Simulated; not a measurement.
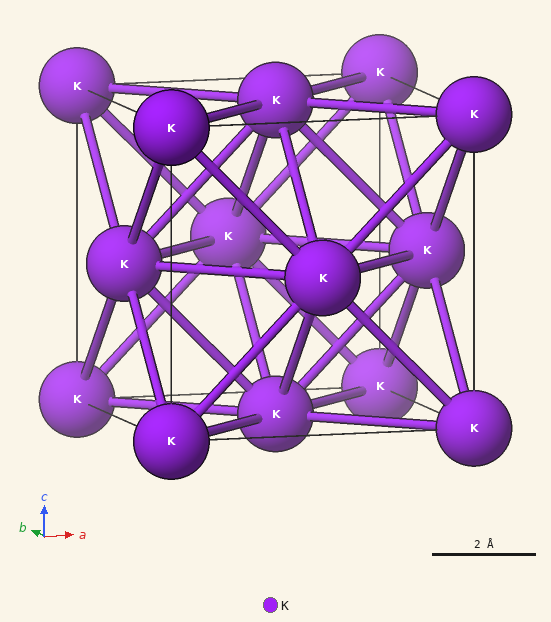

Fig. 1: The input geometry (ball-and-stick view of the cell 4 times as large as that of the calculation, set on its symmetry axes, seen slightly off an axis). An atom can appear more than once, as a periodic image. Near neighbours in the periodic cell (some may lie outside the picture): K has 12 K at 4.35 Å.

Single-point calculation, with input and output: K

- system: K (Fm-3m, 1 atom in the cell)
- method: DFT, PBE, PAW with the program's default frozen-core files, scalar-relativistic, no spin polarisation

Its volume is 0.79 times that of the source entry. It belongs to a series of runs on one base structure; here: volume scaled by 0.792, to set the pressure.

The input:
```yaml
crystal:
  lattice:
    - [0.0, 3.0794278467, 3.0794278467]
    - [3.0794278467, 0.0, 3.0794278467]
    - [3.0794278467, 3.0794278467, 0.0]
  atoms:
    - { symbol: K, position: [0.0, 0.0, 0.0] }
kpoints:
  mp_grid: { grid: [11, 11, 11] }
scf:
  occupations: { method: fermi_dirac, width: 0.05 }
hamiltonian:
  xc: pbe
  pseudopotentials: { kind: paw }
output:
  forces: true
  stress: true
  eigenvalues: true
  write_density: true
  write_potential: true
  elf: true
  volumetric_format: npy
```

Machine: 1 thread of AMD EPYC (Zen 3), 32 GiB of memory available, shared host.

Command:
```bash
dft run input.yaml --threads 1 --pin off --max-ram 3584MiB --backend cpu --events-out ev --progress --plain --runs-dir out
```

What the program printed:
```
Engine: dft, x86_64-unknown-linux-gnu
Pseudopotentials: kind: paw
Pseudopotential: K, paw, valence charge 9, recommended cutoff 420 eV (normal), K.paw
Functional definition: PBE
  parameter kappa = 0.804
  parameter beta = 0.06672455060314922
  exchange = pbe_x(kappa = kappa, mu = beta*pi^2/3)
  correlation = pbe_c(beta = beta)
Crystal: 1 atoms, lattice volume = 58.404 Å³
Basis set: ecut = 420 eV, 1139 PW (Γ), exchange–correlation on 60×60×60 points (8 copies of the dense FFT grid, shifted against one another)
Bands: 9, of which v1, the nominal top of the filled ones, is band 5 counted from 1 (4 counted from 0)
Symmetry: 48 space group operations
Space group: Fm-3m (ITA 225), of the structure as read, at distance tolerance 3.9e-5 Å
k-points: 56 of 1331
Non-local potential: K, projectors of the file, l = 0: 3, l = 1: 2, l = 2: 2
PAW form: soft (Blöchl's): semilocal exchange-correlation on the pseudo side does not see the compensation charge
PAW one-centre angular grid: K, 110 points (default); XC on 64 Gauss nodes
Initial density: superposition of atomic densities (neutral atoms: chi_scale 0, normalization atom), corrected by the library's trained network
Initial wavefunctions: pseudopotential atomic-orbital guess
Functional: x = pbe(κ = 0.804, μ = 0.2195149727645171), c = pbe(β = 0.06672455060314922)
SCF iter   1: F=—  HF=-1537.734379 eV  |F-HF|=—  |Δ(HF+E_count)|=         —  Δρ=4.71e-4  dr2=2.58e-4  ethr=1.77e-3  ⟨swp⟩=5.1  Hψ=3743  notcnv=0
preconditioner: auto → none  [metal: Δε(μ)=0.043 eV  Ē_g=4.403 eV  σ=0.050 eV  W_gap=0.21  n_scr=8 (ndim 8)  ℏωp=4.9 eV  f_vac=0.000  D(μ)=0.79/eV (n_scr^D=0)  sad-step TF]
SCF iter   2: F=—  HF=-1537.734013 eV  |F-HF|=—  |Δ(HF+E_count)|=   3.66e-4  Δρ=3.75e-4  dr2=1.73e-4  ethr=2.87e-6  ⟨swp⟩=2.6  Hψ=1222  notcnv=0
SCF iter   3: F=—  HF=-1537.733964 eV  |F-HF|=—  |Δ(HF+E_count)|=   4.96e-5  Δρ=2.81e-4  dr2=2.90e-5  ethr=1.92e-6  ⟨swp⟩=2.0  Hψ=762  notcnv=0
SCF iter   4: F=—  HF=-1537.733963 eV  |F-HF|=—  |Δ(HF+E_count)|=   9.68e-7  Δρ=1.74e-4  dr2=1.23e-5  ethr=3.23e-7  ⟨swp⟩=1.0  Hψ=504  notcnv=0
SCF iter   5: F=—  HF=-1537.733959 eV  |F-HF|=—  |Δ(HF+E_count)|=   4.16e-6  Δρ=6.98e-5  dr2=2.48e-6  ethr=1.37e-7  ⟨swp⟩=2.0  Hψ=762  notcnv=0
SCF iter   6: F=—  HF=-1537.733958 eV  |F-HF|=—  |Δ(HF+E_count)|=   1.09e-6  Δρ=2.40e-5  dr2=2.95e-7  ethr=2.76e-8  ⟨swp⟩=2.3  Hψ=752  notcnv=0
SCF iter   7: F=-1537.733957 eV  HF=-1537.733958 eV  |F-HF|=7.56e-9  |Δ(HF+E_count)|=   1.43e-7  Δρ=4.13e-6  dr2=8.66e-9  ethr=1.11e-9  ⟨swp⟩=7.5  Hψ=3226  notcnv=0
SCF 1 converged in 7 iterations: F = -1537.733957 eV  dr2 = 8.66e-9
  greatest PAW one-centre occupation: 0.988 electrons in one spin orbital (limit 2), on the K atom at site 0 (counted from 0), in its partial waves of l = 0
SCF converged after 7 iterations
Free energy (F): -1537.733957 eV
Harris-Foulkes:  -1537.733958 eV  (|F-HF|=7.56e-9)
Internal energy: -1537.727605 eV  (E = F + TS)
E sigma→0 (E₀):  -1537.730781 eV
Entropy (-TS):   -0.006353 eV (-6.353 meV/atom)
Fermi energy:    2.857192 eV
--- Per-component energies (eV) ---
  E_band       = -132.584893
  E_kinetic    = 252.869935
  E_local      = -700.999494  (includes V_loc(G=0)·N_el)
  E_nonlocal   = 13.115677
  E_hartree    = 247.482108
  E_xc         = -134.128807
  E_vxc        = -163.536044  (∫ρ·V_xc dr)
  E_paw        = -781.923754  (= ΣΔE_a)
  E_vpaw       = -28.996648  (= ΣTr[D̂ρ^β])
  E_aug_tail   = -0.000003  (compensation charges beyond the density's cutoff)
  E_ewald      = -434.143267
  E_smearing   = -0.006353  (= −TS)
  E_closure    = 0.000000  (closes the sum)
  Σ components = -1537.733957   (vs F -1537.733957, Δ=0.00e0)
--- Forces (eV/Å), atoms counted from 1 ---
  atom   1  K      0.00000000    -0.00000000     0.00000000
  max |Σ_I F_I| component: 1.03e-33 eV/Å
--- Stress (GPa, compression-positive) ---
        1.307818      -0.000000      -0.000000
        0.000000       1.307818       0.000000
       -0.000000      -0.000000       1.307818
  P = ⅓ Tr σ = 1.3078 GPa (13.078 kbar)
--- Band table (eV; the first three rows and the last of 56) ---
  k-point 0: bands = ["-29.1996", "-12.6242", "-12.6242", "-12.6242", "0.3271", "7.2204", "7.2204", "7.2204", "8.6327"]
  k-point 1: bands = ["-29.1987", "-12.6363", "-12.6258", "-12.6258", "0.4451", "6.9381", "7.2689", "7.2689", "8.5363"]
  k-point 2: bands = ["-29.1963", "-12.6684", "-12.6300", "-12.6300", "0.7902", "6.2911", "7.3408", "7.3408", "8.4181"]
  k-point 55: bands = ["-29.1849", "-12.7248", "-12.7167", "-12.6754", "4.1134", "4.6950", "4.7172", "6.5796", "9.1256"]
```

File v_z.tsv:
```
# z_ang	v_es[eV]	v_tot[eV]
# format = dft-planar-average/11
# xc	pbe
# density_cutoff_ev	1680
# datasets	K=:simpson_from_first_knot:soft
# lattice	0.000000000	3.079427847	3.079427847
# lattice	3.079427847	0.000000000	3.079427847
# lattice	3.079427847	3.079427847	0.000000000
# sites	1
# site	19	0.000000000	0.000000000	0.000000000
0.000000	-3.222960e0	-1.163527e1
0.145166	-3.072823e0	-1.141969e1
0.290331	-2.627691e0	-1.078140e1
0.435497	-1.907976e0	-9.758751e0
0.580662	-9.629897e-1	-8.425899e0
0.725828	1.133020e-1	-6.902735e0
0.870994	1.184064e0	-5.362159e0
1.016159	2.108402e0	-3.983946e0
1.161325	2.805780e0	-2.891517e0
1.306491	3.296528e0	-2.089465e0
1.451656	3.657134e0	-1.495391e0
1.596822	3.932058e0	-1.057536e0
1.741987	4.136164e0	-7.457744e-1
1.887153	4.278062e0	-5.568750e-1
2.032319	4.361750e0	-5.075703e-1
2.177484	4.389524e0	-5.175187e-1
2.322650	4.361750e0	-5.075703e-1
2.467816	4.278062e0	-5.568750e-1
2.612981	4.136164e0	-7.457744e-1
2.758147	3.932058e0	-1.057536e0
2.903312	3.657134e0	-1.495391e0
3.048478	3.296528e0	-2.089465e0
3.193644	2.805780e0	-2.891517e0
3.338809	2.108402e0	-3.983946e0
3.483975	1.184064e0	-5.362159e0
3.629141	1.133020e-1	-6.902735e0
3.774306	-9.629897e-1	-8.425899e0
3.919472	-1.907976e0	-9.758751e0
4.064637	-2.627691e0	-1.078140e1
4.209803	-3.072823e0	-1.141969e1
```

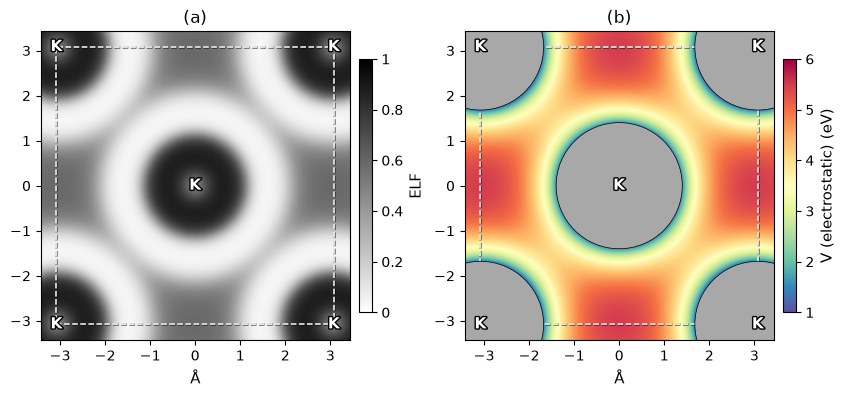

Fig. 2: (a) ELF; (b) electrostatic potential (local pseudopotential plus Hartree) felt by an electron on the (010) plane of the conventional cell. Grey discs, where drawn, cover atomic cores. The section cuts through K sites. K–K (4.35 Å): the ELF is about 0.20 at the midpoint; no shared electron pair. 5. The strong features right at K lie inside the PAW spheres (semicore, d or f shells) and say nothing about bonding. Outside the cores the potential energy rises away from the atoms and is highest about 3.1 Å from the nearest atoms; outside the discs it spans about 4 eV, and its zero is arbitrary. The fields are those of the smooth PAW valence density.

Results in brief:

```json
{"quantity": "outcome", "value": "converged"}
{"quantity": "space group (tolerance 0.01 Å)", "value": "Fm-3m (225)"}
{"quantity": "electrons treated", "value": "9"}
{"quantity": "free energy", "value": "−1537.7340 eV"}
{"quantity": "Fermi energy", "value": "2.857 eV"}
{"quantity": "pressure", "value": "1.31 GPa"}
{"quantity": "largest force (length of the vector)", "value": "under 0.001 eV/Å"}
{"quantity": "wall time", "value": "1.9 s"}
{"quantity": "peak memory", "value": "0.33 GiB"}
```
